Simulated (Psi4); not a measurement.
## Property calculation, with input and output: GaF

The run: property calculation of GaF, SMILES [F][Ga]. Method and program: LC-VV10/aug-cc-pVTZ-DK, RKS, DKH2 (Psi4 1.11).

The geometry comes from this level: GFN2-xTB.

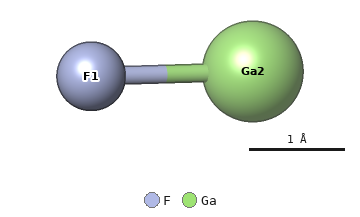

The structure as given in the input (ball-and-stick view, seen at an oblique angle; atoms are numbered from 1 in the order of the input). Sticks mark near contacts. Bond lengths as drawn: F–Ga 1.80 Å.

**Input file (input.inp)**
```
memory 1600 mb

molecule system {
  F
  Ga 1 1.79915
  no_reorient
  no_com
}

set globals {
  scf_type mem_df
  guess core
  maxiter 100
  relativistic dkh
  dkh_order 2
}

e_tot, wfn = energy("lc-vv10/aug-cc-pVTZ-DK", return_wfn=True)
oeprop(wfn, "MAYER_INDICES", "NO_OCCUPATIONS", "ESP_AT_NUCLEI", "WIBERG_LOWDIN_INDICES", "QUADRUPOLE", title="LC-VV10")
```

Machine: 1 thread of Intel Xeon (Granite Rapids), 16 GiB of memory available, shared host.

Launched with:
```bash
psi4 -n 1 input.inp input.out
```

**What the program printed**
```
Psi4 1.11 release

Relativistic analytic gradients are not implemented yet, re-routing to finite differences.

   => Loading Basis Set <=

    Name: AUG-CC-PVTZ-DK
    Role: ORBITAL
    Keyword: BASIS

         ---------------------------------------------------------
                                   SCF
                              RKS Reference
                        1 Threads,   1525 MiB Core
         ---------------------------------------------------------

  ==> Geometry <==

    Molecular point group: c2v
    Full point group: C_inf_v

    Geometry (in Angstrom), charge = 0, multiplicity = 1:

       Center              X                  Y                   Z               Mass
    ------------   -----------------  -----------------  -----------------  -----------------
         F            0.000000000000     0.000000000000    -1.410393959297    18.998403162730
         GA           0.000000000000     0.000000000000     0.388756040703    68.925573500000

  Running in c2v symmetry.

  Rotational constants: A = ************  B =      0.34968  C =      0.34968 [cm^-1]
  Rotational constants: A = ************  B =  10483.16176  C =  10483.16176 [MHz]
  Nuclear repulsion =   82.061218784942881

  Charge       = 0
  Multiplicity = 1
  Electrons    = 40
  Nalpha       = 20
  Nbeta        = 20

  ==> Algorithm <==

  SCF Algorithm Type is MEM_DF.
  DIIS enabled.
  MOM disabled.
  Fractional occupation disabled.
  Guess Type is CORE.
  Energy threshold   = 1.00e-06
  Density threshold  = 1.00e-06
  Integral threshold = 1.00e-12

  ==> Primary Basis <==

  Basis Set: AUG-CC-PVTZ-DK
    Blend: AUG-CC-PVTZ-DK
    Number of shells: 33
    Number of basis functions: 105
    Number of Cartesian functions: 124
    Spherical Harmonics?: true
    Max angular momentum: 3

  ==> DFT Potential <==

   => LibXC <=

    Version 7.1.2

   => Composite Functional: LC-VV10 <=

    LC-VV10 GGA Exchange-Correlation Functional

    Deriv               =              1
    GGA                 =           TRUE
    Meta                =          FALSE

    Exchange Hybrid     =          FALSE
    MP2 Hybrid          =          FALSE

   => Exchange Functionals <=

    1.0000   HJS screened exchange PBE version [omega = 0.4500]

   => Exact (HF) Exchange <=

    1.0000            HF,LR [omega = 0.4500]

   => Correlation Functionals <=

    1.0000   Perdew, Burke & Ernzerhof

   => LibXC Density Thresholds  <==

    XC_HYB_GGA_XC_LC_VV10:  1.00E-15

   => VV10 Non-Local Parameters <=

    VV10 B              =     6.3000E+00
    VV10 C              =     8.9000E-03

   => Molecular Quadrature <=

    Radial Scheme          =       TREUTLER
    Pruning Scheme         =           NONE
    Nuclear Scheme         =       TREUTLER

    Blocking Scheme        =         OCTREE
    BS radius alpha        =              1
    Pruning alpha          =              1
    Radial Points          =             75
    Spherical Points       =            302
    Total Points           =          44673
    Total Blocks           =            428
    Max Points             =            255
    Max Functions          =            105
    Weights Tolerance      =       1.00E-15

   => Loading Basis Set <=

    Name: (AUG-CC-PVTZ-DK AUX)
    Role: JKFIT
    Keyword: DF_BASIS_SCF

   => Loading Basis Set <=

    Name: (AUG-CC-PVTZ-DK AUX)
    Role: DECON
    Keyword: BASIS_RELATIVISTIC

  ==> Integral Setup <==

  DFHelper Memory: AOs need 0.088 GiB; user supplied 0.994 GiB.
  SCF_SUBTYPE=INCORE selected. In-core MEM_DF algorithm will be used.
  Using in-core AOs.

  ==> MemDFJK: Density-Fitted J/K Matrices <==

    J tasked:                   Yes
    K tasked:                    No
    wK tasked:                  Yes
    Omega:                4.500E-01
    Memory [MiB]:              1018
    Algorithm:                 Core
    Schwarz Cutoff:           1E-12
    Mask sparsity (%):       0.0000
    Fitting Condition:        1E-10

   => Auxiliary Basis Set <=

  Basis Set: (AUG-CC-PVTZ-DK AUX)
    Blend: DEF2-UNIVERSAL-JKFIT
    Number of shells: 85
    Number of basis functions: 343
    Number of Cartesian functions: 464
    Spherical Harmonics?: true
    Max angular momentum: 5

  Cached 100.0% of DFT collocation blocks in 0.123 [GiB].

    Computing 2-order Douglas-Kroll-Hess integrals.
    Adding Douglas-Kroll-Hess corrections to the potential integrals.
  Minimum eigenvalue in the overlap matrix is 1.2033197373E-03.
  Reciprocal condition number of the overlap matrix is 2.7233679958E-04.
    Using symmetric orthogonalization.

  ==> Pre-Iterations <==

  SCF Guess: Core (One-Electron) Hamiltonian.

   -------------------------------------------------------
    Irrep   Nso     Nmo     Nalpha   Nbeta   Ndocc  Nsocc
   -------------------------------------------------------
     A1        44      44      11      11      11       0
     A2        11      11       1       1       1       0
     B1        25      25       4       4       4       0
     B2        25      25       4       4       4       0
   -------------------------------------------------------
    Total     105     105      20      20      20       0
   -------------------------------------------------------

  ==> Iterations <==

                           Total Energy        Delta E     RMS |[F,P]|

   @DF-RKS iter   1: -2012.56219281462700   -2.01256e+03   8.54717e-02 DIIS/ADIIS
   @DF-RKS iter   2: -1834.55223569447662    1.78010e+02   2.13129e-01 ADIIS
   @DF-RKS iter   3: -2039.04653575584757   -2.04494e+02   6.22107e-02 DIIS/ADIIS
   @DF-RKS iter   4: -2030.71061597819448    8.33592e+00   5.43923e-02 DIIS/ADIIS
   @DF-RKS iter   5: -2042.38277315396408   -1.16722e+01   2.66466e-02 DIIS/ADIIS
   @DF-RKS iter   6: -2043.26175958522686   -8.78986e-01   9.27083e-03 DIIS/ADIIS
   @DF-RKS iter   7: -2043.36973441919054   -1.07975e-01   5.23490e-03 DIIS/ADIIS
   @DF-RKS iter   8: -2043.40800261941399   -3.82682e-02   7.77097e-04 DIIS/ADIIS
   @DF-RKS iter   9: -2043.40952321155851   -1.52059e-03   2.23223e-04 DIIS/ADIIS
   @DF-RKS iter  10: -2043.40958996514200   -6.67536e-05   1.17533e-04 DIIS/ADIIS
   @DF-RKS iter  11: -2043.40960479608088   -1.48309e-05   2.77614e-05 DIIS
   @DF-RKS iter  12: -2043.40960626942774   -1.47335e-06   3.01234e-06 DIIS
   @DF-RKS iter  13: -2043.40960631223970   -4.28120e-08   1.20494e-06 DIIS
   @DF-RKS iter  14: -2043.40960631525786   -3.01816e-09   1.86561e-07 DIIS
  Energy and wave function converged.

  ==> Post-Iterations <==

   Electrons on quadrature grid:
      Ntotal   =   40.0000174844 ; deviation = 1.748e-05

    Orbital Energies [Eh]
    ---------------------

    Doubly Occupied:

       1A1  -375.859729     2A1   -46.663912     1B1   -40.671422
       1B2   -40.671422     3A1   -40.668131     4A1   -24.452706
       5A1    -5.707822     2B1    -3.899501     2B2    -3.899501
       6A1    -3.889921     7A1    -1.250681     1A2    -0.948032
       8A1    -0.948032     3B1    -0.942065     3B2    -0.942065
       9A1    -0.937692    10A1    -0.576504     4B2    -0.503887
       4B1    -0.503887    11A1    -0.389326

    Virtual:

       5B2     0.014232     5B1     0.014232    12A1     0.032373
      13A1     0.043851     6B2     0.073117     6B1     0.073117
      14A1     0.111767    15A1     0.115759     2A2     0.115763
       7B2     0.121956     7B1     0.121956    16A1     0.134560
      17A1     0.207854    18A1     0.285524     8B1     0.306365
       8B2     0.306365     9B2     0.340455     9B1     0.340455
      19A1     0.348065    20A1     0.366638     3A2     0.366638
      10B1     0.379268    10B2     0.379268    11B2     0.383339
      11B1     0.383339     4A2     0.386840    21A1     0.386841
      22A1     0.390397    12B1     0.518773    12B2     0.518773
      23A1     0.535262    24A1     0.650697     5A2     0.974111
      25A1     0.974125    13B1     1.030399    13B2     1.030399
      26A1     1.032399    27A1     1.120097    28A1     1.126025
       6A2     1.126025    14B2     1.144776    14B1     1.144776
      15B2     1.167310    15B1     1.167310     7A2     1.180662
      29A1     1.180665    16B2     1.194006    16B1     1.194006
      30A1     1.331120    31A1     1.485742    32A1     1.542461
      17B2     1.542780    17B1     1.542780    18B2     2.102445
      18B1     2.102445    33A1     2.205509    34A1     2.691919
      35A1     2.768649     8A2     2.768664    19B2     2.813835
      19B1     2.813835    20B1     2.847396    20B2     2.847396
      36A1     2.945221     9A2     2.945255    37A1     3.053130
      21B2     3.297437    21B1     3.297437    38A1     3.585117
      22B1     4.998895    22B2     4.998895    39A1     5.266961
      23B1     8.439735    23B2     8.439735    40A1     8.493142
      10A2     8.493528    24B2     8.673335    24B1     8.673335
      41A1     8.691487    42A1     8.885596    11A2     8.885972
      25B1     8.984650    25B2     8.984650    43A1     9.006156
      44A1    12.350729

    Final Occupation by Irrep:
             A1    A2    B1    B2
    DOCC [    11,    1,    4,    4 ]
    NA   [    11,    1,    4,    4 ]
    NB   [    11,    1,    4,    4 ]

  @DF-RKS Final Energy: -2043.40960631525786

   => Energetics <=

    Nuclear Repulsion Energy =             82.0612187849428807
    One-Electron Energy =               -3011.2290924805215582
    Two-Electron Energy =                 962.3835150227560007
    DFT Exchange-Correlation Energy =     -76.7834982360785148
    Empirical Dispersion Energy =           0.0000000000000000
    VV10 Nonlocal Energy =                  0.1582505936430233
    Total Energy =                      -2043.4096063152580882

Computation Completed

Properties will be evaluated at   0.000000,   0.000000,   0.000000 [a0]

Properties computed using the SCF density matrix

 Multipole Moments:

 ------------------------------------------------------------------------------------
     Multipole            Electronic (a.u.)      Nuclear  (a.u.)        Total (a.u.)
 ------------------------------------------------------------------------------------

 L = 1.  Multiply by 2.5417464519 to convert [e a0] to [Debye]
 Dipole X            :          0.0000000            0.0000000            0.0000000
 Dipole Y            :          0.0000000            0.0000000            0.0000000
 Dipole Z            :          2.1570094           -1.2134090            0.9436005
 Magnitude           :                                                    0.9436005

 ------------------------------------------------------------------------------------

	total time  =          9 seconds =       0.15 minutes

Properties will be evaluated at   0.000000,   0.000000,   0.000000 [a0]

Properties computed using the LC-VV10 density matrix

 Electrostatic potentials at the nuclear coordinates:
 ---------------------------------------------
   Center     Electrostatic Potential (a.u.)
 ---------------------------------------------
    1  F           -26.701809378383
    2 GA           -152.605761438812
 ---------------------------------------------

 Multipole Moments:

 ------------------------------------------------------------------------------------
     Multipole            Electronic (a.u.)      Nuclear  (a.u.)        Total (a.u.)
 ------------------------------------------------------------------------------------

 L = 1.  Multiply by 2.5417464519 to convert [e a0] to [Debye]
 Dipole X            :          0.0000000            0.0000000            0.0000000
 Dipole Y            :          0.0000000            0.0000000            0.0000000
 Dipole Z            :          2.1570094           -1.2134090            0.9436005
 Magnitude           :                                                    0.9436005

 L = 2.  Multiply by 1.3450342976 to convert [e a0^2] to [Debye ang]
 Quadrupole XX       :        -13.9558791            0.0000000          -13.9558791
 Quadrupole XY       :          0.0000000            0.0000000            0.0000000
 Quadrupole XZ       :          0.0000000            0.0000000            0.0000000
 Quadrupole YY       :        -13.9558791            0.0000000          -13.9558791
 Quadrupole YZ       :          0.0000000            0.0000000            0.0000000
 Quadrupole ZZ       :        -99.9814128           80.6631021          -19.3183108
 Traceless XX        :         28.6751779          -26.8877007            1.7874772
 Traceless YY        :         28.6751779          -26.8877007            1.7874772
 Traceless ZZ        :        -57.3503558           53.7754014           -3.5749544

 ------------------------------------------------------------------------------------

  Mayer Bond Indices:

  Irrep: 1 Size: 2 x 2

                 1                   2

    1     0.00000000000000     0.25724035187413
    2     0.25724035187413     0.00000000000000

  Atomic Valences:

 #  #
 Irrep: 1
      1:    0.257240351874133
      2:    0.257240351874133

  Wiberg Bond Indices using Orthogonal Lowdin Orbitals:

  Irrep: 1 Size: 2 x 2

                 1                   2

    1     0.00000000000000     2.21014929682537
    2     2.21014929682537     0.00000000000000

  Atomic Valences:

 #  #
 Irrep: 1
      1:    2.210149296825370
      2:    2.210149296825370

  Natural Orbital Occupations:

  Total Occupations:
  HONO-2 :    4 B2    2.000
  HONO-1 :    4 B1    2.000
  HONO-0 :   11 A1    2.000
  LUNO+0 :   12 A1    0.000
  LUNO+1 :   13 A1    0.000
  LUNO+2 :    2 A2    0.000
  LUNO+3 :   14 A1    0.000

    Psi4 run time: 0:00:09.63
```

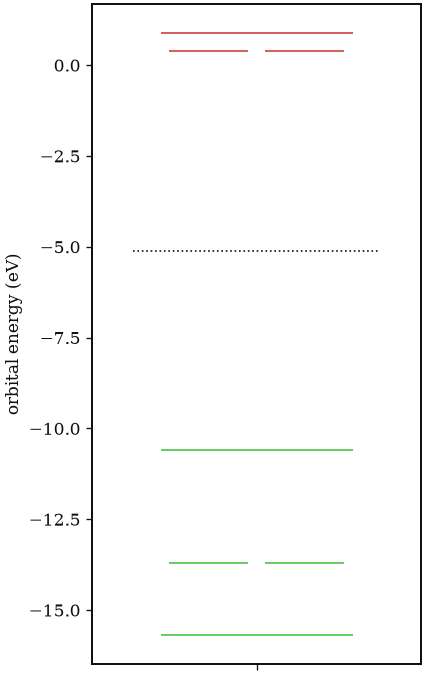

Orbital energies near the frontier; the dotted line parts filled from empty levels, and levels within 0.02 eV of each other stand side by side. Highest filled −10.59 eV, lowest empty 0.39 eV, 10.98 eV apart.

**Key numbers**

| quantity | value |
| --- | --- |
| outcome | converged |
| total energy | −2043.409606 hartree |
| basis functions | 105 |
| HOMO | −10.59 eV |
| LUMO | 0.39 eV |
| dipole moment | 2.40 D |
| wall time | 10 s |
| peak memory | 0.71 GiB |

Settings chosen away from the usual ones: guess set to core.
